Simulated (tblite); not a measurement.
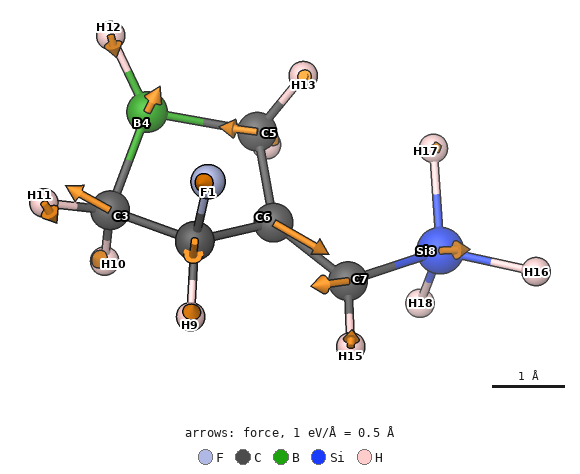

Starting geometry of C5H10BFSi with the computed forces as orange arrows. Style: ball-and-stick. Shown from a free direction.

The calculation used GFN2-xTB geometry optimisation, gas phase (tblite). 

### Is this structure relaxed? If not, where do the atoms go?

It isn't relaxed: the largest force vector, on a C atom, is 1.83 eV/Å. The final displacements have little in common with the starting forces (cosine between the two patterns 0.16). The largest move after the best rigid fit is that of an H atom, 1.03 Å. By element the largest moves are H 1.03 Å, F 0.34 Å, B 0.30 Å, C 0.26 Å, Si 0.19 Å. Some distances before and after: C–Si 1.836 → 1.879 Å, C–F 1.362 → 1.395 Å, B–H 1.196 → 1.166 Å, B–C 1.600 → 1.572 Å. Among the angles between lasting bonds that change: F–C–H 114.0° → 104.8°, H–C–H 113.7° → 105.2°, H–C–H 114.4° → 106.0°. Among other motions, torsion angles change about B–C by about 40°, C–Si by about 35°, B–C by about 35°. The energy falls by 13.0 kcal/mol in 107 geometry steps. Cost: 0.77 s on 1 thread of Arm Neoverse V1 (shared host).
